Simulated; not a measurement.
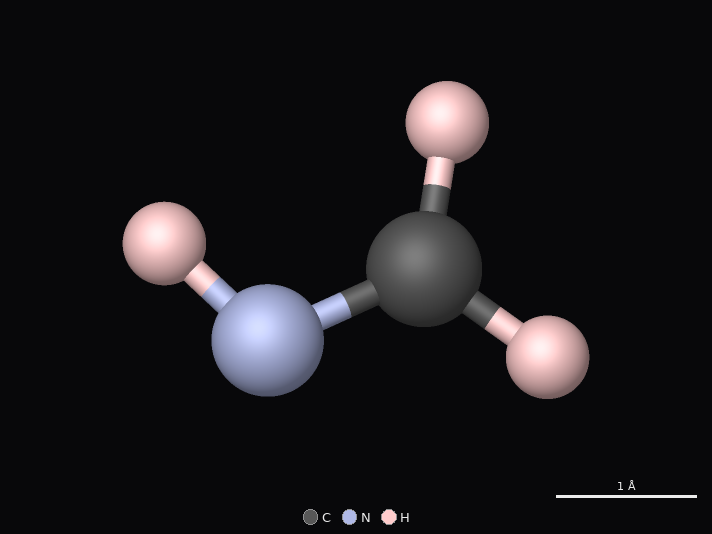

Rendered structure (ball-and-stick style).

Question: Count the atoms of each element.

Answer: CH3N, 5 atoms: 1 carbon, 3 hydrogen and 1 nitrogen.

Question: How many sets of symmetry-equivalent atoms are there?

Answer: 5: 1 C, 1 N, 1 H, 1 H, 1 H.

Question: How many bonds of each kind are drawn?

Answer: 2 C–H, 1 C–N, 1 N–H. Sticks follow a distance rule.

The parts below concern this one geometry. Atoms keep their numbers from picture to picture. The geometry was computed by an optimisation with PBE0-D4/def2-TZVP.

**Geometry**

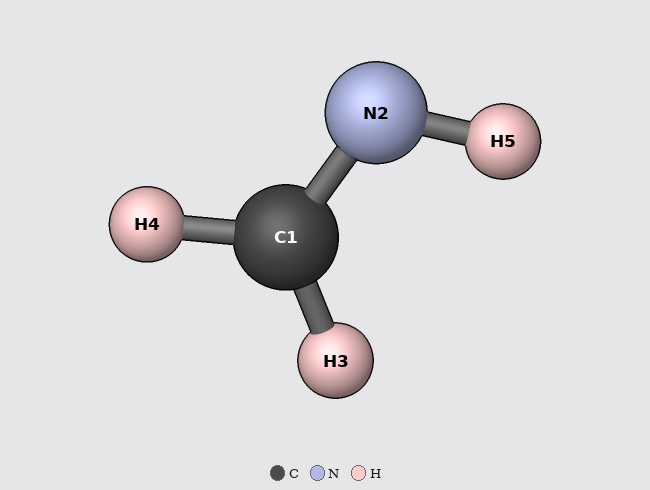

Atoms carry their numbers in the input.

What are the angles N2–C1–H3, N2–C1–H4, H3–C1–H4, C1–N2–H5?

```tsv
angle	degrees
N2–C1–H3	124.9
N2–C1–H4	118.8
H3–C1–H4	116.3
C1–N2–H5	111.0
```

**Electronic properties**

Properties computed with RKS PBE0-D4/def2-TZVP.

Question: What is the harmonic zero-point energy?

Answer: 105.1 kJ/mol.

Question: Estimate the dipole moment.

Answer: 2.01 D.

**Charges**

The questions are on Mulliken charges. Level of theory: RKS PBE0-D4/def2-TZVP.

Give the Mulliken charges atom by atom.

```json
{"atom": "C1", "value (e)": "−0.14"}
{"atom": "N2", "value (e)": "−0.31"}
{"atom": "H3", "value (e)": "0.11"}
{"atom": "H4", "value (e)": "0.13"}
{"atom": "H5", "value (e)": "0.21"}
```

**Vibrations**

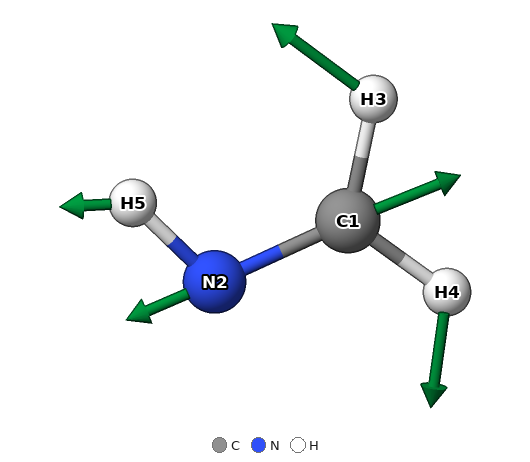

The arrows show one normal mode. Harmonic vibrations computed with RKS PBE0-D4/def2-TZVP at a stationary point of the same level.

Question: At what wavenumber does it lie?

Answer: 1738 cm⁻¹; it is mode 6 of 9 counted from the lowest.

Mulliken values depend strongly on the basis set and can even reverse the polarity of a bond.

Wall time of the runs with 5 atoms in the input: PBE0-D4/def2-TZVP relaxation, 9.5 s; PBE0-D4/def2-TZVP vibrational analysis, 20 s. They ran on 4 threads of AMD EPYC. Launch command: `dft run in.yaml --threads 4 --pin off --events-out ev --progress --plain --max-ram 9574MiB`. The times give a sense of scale, and aren't a controlled comparison. The hosts were shared with other jobs. The program was a development build.
